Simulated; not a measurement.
# The band structure of MoTeS

A single layer of MoTeS with a hexagonal cell, 3.4 Å from its lowest to its highest nuclei; a = 3.281 Å in the plane. The plot shows bands taken from a PBEsol calculation by the program (a plane-wave cutoff of 420 eV and 6 × 6 × 1 k-points). Dots are the computed points. Zero is the top of the valence band.

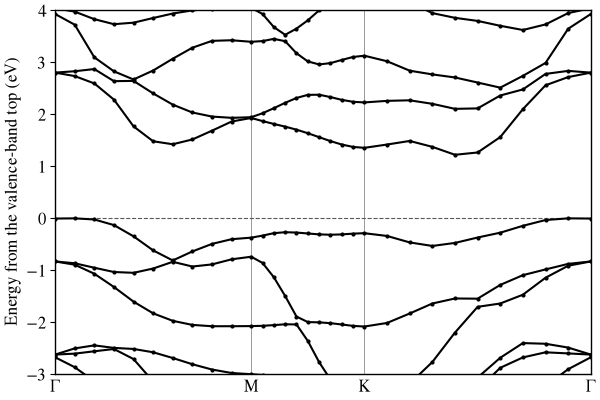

## Read from the plot

1. Where on the path does the valence band peak?
2. Where does the lowest empty state lie?
3. Is the gap on this path direct, and how large is it?

## Answers

1. Between Γ and K (about 10 % of the way from Γ).
2. Between K and Γ (about 40 % of the way from K).
3. Indirect, 1.22 eV; the smallest vertical gap is 1.64 eV.

PBEsol as a rule gives too small a gap, so the measured one is probably larger. Spin–orbit coupling is left out.

Cost of the run (SCF and bands, PBEsol, TeMoS, 3 atoms, k-mesh 6×6×1, cutoff 420 eV): 2.3 s of wall time on 8 threads of Arm Neoverse V1, shared host.
